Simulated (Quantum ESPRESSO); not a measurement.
# Band gap under strain: 1T-CaCl₂ monolayer

Runs of 1T-CaCl₂ monolayer, by PBE in Quantum ESPRESSO; each point is a run of its own.

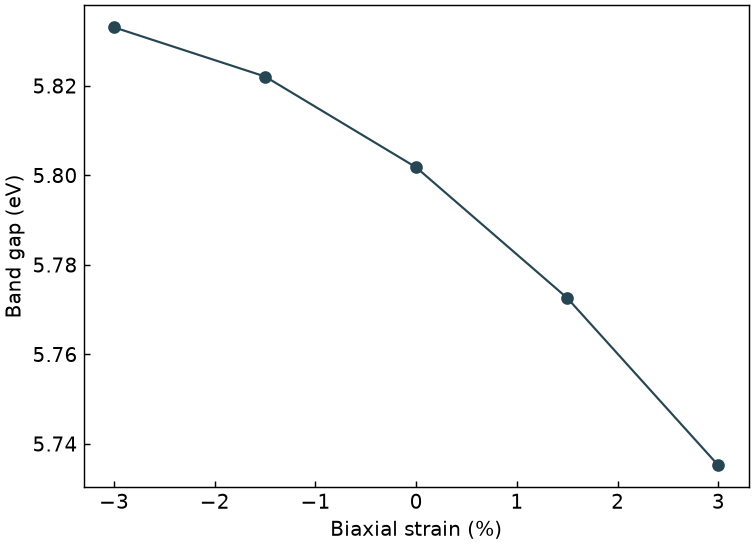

The gap is 5.80 eV in the starting cell, from which the strain counts, 5.83 eV at −3 % and 5.74 eV at +3 %. The gaps are taken between the mesh's k-points, so a finer mesh can make them a little smaller.

Unless a measurement is named, the values are calculated.

Measured cost: 7.1 min on 2 MPI ranks of Arm Neoverse V1, shared host (Quantum ESPRESSO, whole script of 5 runs, PBE, CaCl2, k-mesh 12×12×1, cutoff 40 Ry).

[This study's Quantum ESPRESSO runs used version 7.5.]
